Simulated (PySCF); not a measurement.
**Atomic calculation for I²⁺**

- system: I²⁺, configuration 1s2 2s2 2p6 3s2 3p6 3d10 4s2 4p6 4d10 5s2 5p2 5d1, multiplicity 4.
- method: unrestricted PBE0, def2-QZVPPD with ECP28, scalar-relativistic core potential (PySCF)

**The input**
```python
from pyscf import gto, scf, dft, mp, cc
mol = gto.M(atom="I 0 0 0", charge=2, spin=3, symmetry="D2h",
            basis="def2-QZVPPD",
            ecp="def2-QZVPPD")
mf = dft.UKS(mol, xc="PBE0")
mf.irrep_nelec = {'Ag': (5, 4), 'B1g': (1, 1), 'B2g': (1, 1), 'B3g': (1, 1), 'B1u': (1, 1), 'B2u': (2, 1), 'B3u': (2, 1)}
mf.kernel()
```

The script is an equivalent of what the driver set up; the driver started from orbitals of its own, so the log can be shorter than this script's would be, and it computed the properties (radii, ⟨L²⟩, response) afterwards. It held the occupations shell by shell, which the script's counts by irreducible representation don't always enforce.

**Output (extracts)**
```
damping factor = 0
level_shift factor = 0
DIIS = <class 'pyscf.scf.diis.CDIIS'>
diis_start_cycle = 1
diis_space = 10
diis_damp = 0
SCF conv_tol = 1e-09
SCF conv_tol_grad = None
number electrons alpha = 13  beta = 10
XC functionals = PBE0
    C. Adamo and V. Barone.,  J. Chem. Phys. 110, 6158 (1999)
    M. Ernzerhof and G. E. Scuseria.,  J. Chem. Phys. 110, 5029 (1999)
cycle= 1 E= -296.102677563529  delta_E= -0.00599  |g|= 0.0154  |ddm|= 0.238
cycle= 2 E= -296.103015191621  delta_E= -0.000338  |g|= 0.00494  |ddm|= 0.0829
cycle= 3 E= -296.103136199238  delta_E= -0.000121  |g|= 0.00284  |ddm|= 0.0487
cycle= 4 E= -296.103219458901  delta_E= -8.33e-05  |g|= 0.00164  |ddm|= 0.0509
cycle= 5 E= -296.103266438751  delta_E= -4.7e-05  |g|= 0.00037  |ddm|= 0.0673
cycle= 6 E= -296.103267680678  delta_E= -1.24e-06  |g|= 2.59e-05  |ddm|= 0.0121
cycle= 7 E= -296.103267685366  delta_E= -4.69e-09  |g|= 2.39e-06  |ddm|= 0.000859
cycle= 8 E= -296.103267685408  delta_E= -4.14e-11  |g|= 2.5e-07  |ddm|= 6.76e-05
converged SCF energy = -296.103267685408  <S^2> = 3.7509683  2S+1 = 4.0004841
```

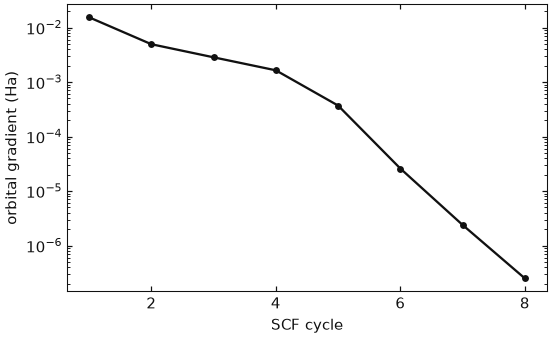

**Figure 1.** Convergence: orbital gradient against the SCF cycle. The residual falls at every step. It goes from 0.015 to 2.5×10⁻⁷ in 8 steps.

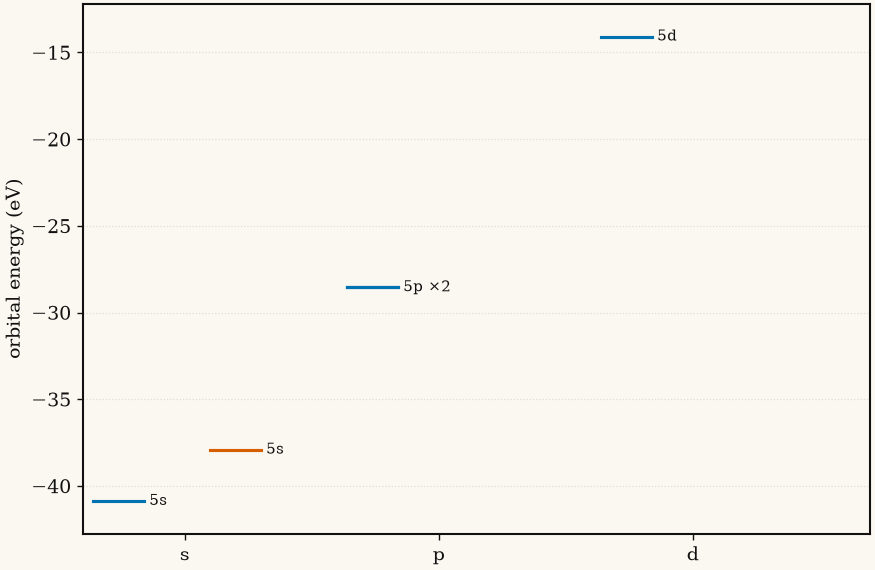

**Figure 2.** Orbital energies of the mean field, from the top down to −40.9 eV, by angular momentum, α spin at the left of each column and β at the right; ×n counts the orbitals under one label. Empty levels that the record names by l alone aren't drawn. The highest filled orbital is 5d α at −14.1 eV, the lowest empty one p α at −26.1 eV.

**Summary**

- outcome: converged
- total energy (valence electrons, under a core potential): −296.103268 hartree
- ⟨S²⟩: 3.751
- ⟨L²⟩: 7.79
- SCF iterations: 8
- hardware: 1 CPU thread, shared host
- CPU time: 3.5 s (integrals apart)

**Notes**

The driver held the occupations shell by shell, and empty p levels lie below the filled 5d. This is not the ground configuration of the species. ⟨L²⟩ departs from that of the intended term, so the determinant mixes terms.
